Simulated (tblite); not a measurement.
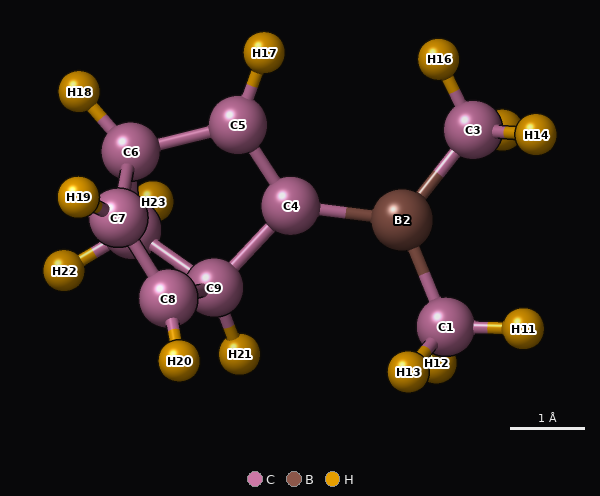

Fig. 1: The input geometry (ball-and-stick view, seen on its broad side; atoms are numbered from 1 in the order of the input). Bond lengths as drawn: B–C 1.54 to 1.58 Å, C–C 1.32 to 1.54 Å and C–H 1.07 to 1.09 Å.

**Frequency calculation of C9H13B**

The run: frequency calculation of C9H13B. Method and program: GFN2-xTB harmonic vibrations, gas phase (tblite 0.8.0).

It belongs to a series of runs on one base structure; here: H replaced by B(CH3)2.

### Input file
```
{"job": {"kind": "ir", "xc": "GFN2-xTB", "basis": "xTB"}, "charge": 0, "multiplicity": 1}
C     -2.232426     1.108610    -1.170822
B     -1.598326     0.234779    -0.015578
C     -2.502863    -0.245805     1.186299
C     -0.117364    -0.180590    -0.109129
C      0.706009    -0.645430     0.843429
C      2.092698    -0.810448     0.256357
C      2.555314     0.601904    -0.071291
C      1.765049     1.057162    -1.031856
C      0.772034    -0.042517    -1.357432
C      1.685295    -1.262785    -1.156825
H     -3.181826     1.566655    -0.903893
H     -2.418529     0.476646    -2.040285
H     -1.563629     1.897587    -1.509973
H     -3.135893     0.553619     1.566656
H     -3.182216    -1.021907     0.832211
H     -1.951031    -0.665378     2.022664
H      0.484487    -0.830796     1.878215
H      2.788690    -1.427090     0.818628
H      3.352016     1.100534     0.446712
H      1.757597     2.024811    -1.496747
H      0.247532     0.047780    -2.303488
H      2.521748    -1.297485    -1.855188
H      1.150883    -2.212868    -1.169854
```

The first line tells a small driver script what to run in tblite; the rest is the geometry in Å.

Launch command:
```bash
OMP_NUM_THREADS=1 python <driver script> task.json out
```

### What the program printed
```
mode    cm-1     km/mol
  1     -33.9      1.69
  2      29.8      0.28
  3      91.2      1.32
  4      95.6      0.03
  5     147.2      0.25
  6     256.1      0.04
  7     321.7      0.47
  8     360.2      0.78
  9     431.9      0.64
 10     438.1      1.44
 11     482.3      1.77
 12     522.6      2.12
 13     580.9      1.79
 14     711.2      0.75
 15     716.9      1.91
 16     764.8     22.85
 17     783.8     12.98
 18     810.8      6.05
 19     823.3     12.25
 20     833.5      2.11
 21     860.3      2.08
 22     873.3    136.06
 23     884.4      1.68
 24     935.3      3.14
 25     962.2      6.56
 26     975.1     22.15
 27     979.5      3.59
 28    1011.3      5.56
 29    1020.2      6.41
 30    1030.2      7.99
 31    1087.6      4.63
 32    1096.8      1.64
 33    1139.7    122.23
 34    1169.8     28.18
 35    1175.1     10.08
 36    1194.4      0.92
 37    1215.6     22.56
 38    1229.7     13.61
 39    1235.6     29.60
 40    1259.2    113.97
 41    1281.6      2.62
 42    1382.8     37.09
 43    1390.0     15.83
 44    1484.4      0.49
 45    1486.8      1.62
 46    1491.6      0.60
 47    1494.0      2.36
 48    1503.3      2.78
 49    1600.1    154.78
 50    1656.3      6.50
 51    2986.2     68.22
 52    2991.5     12.54
 53    2992.6     46.14
 54    2997.3     41.96
 55    3017.2     66.79
 56    3022.0     20.67
 57    3024.7     36.18
 58    3030.9     50.46
 59    3037.4     49.91
 60    3047.2     34.72
 61    3131.5     32.15
 62    3134.6     30.96
 63    3152.1     56.87
```

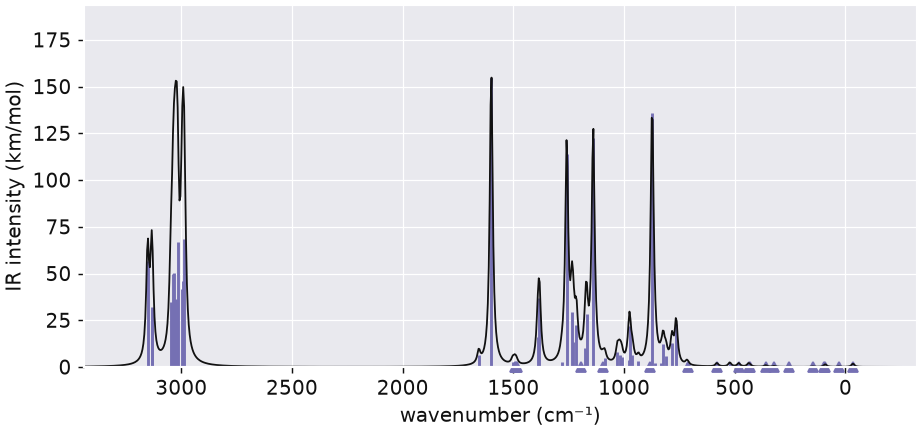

Fig. 2: Harmonic infrared spectrum, unscaled: sticks (degenerate modes added up, dark ones marked on the axis) with a Lorentzian envelope of 16 cm⁻¹ full width, scaled to the tallest stick; imaginary modes are drawn at negative wavenumbers. 63 modes from 34i to 3152 cm⁻¹, 1 imaginary beyond 8i (34i cm⁻¹): not a clean minimum; so soft a mode can be a shallow saddle, an incomplete relaxation or noise of the force constants. The strongest line is at 1600 cm⁻¹ (155 km/mol).

### Results in brief

```tsv
quantity	value
outcome	converged
total energy	−736.5088 eV
zero-point energy	121.3320 kcal/mol
hardware	1 CPU thread, shared host
wall time	0.89 s
peak memory	0.17 GiB
```

Hardware: one thread of Arm Neoverse V2. The machine was shared with other jobs.
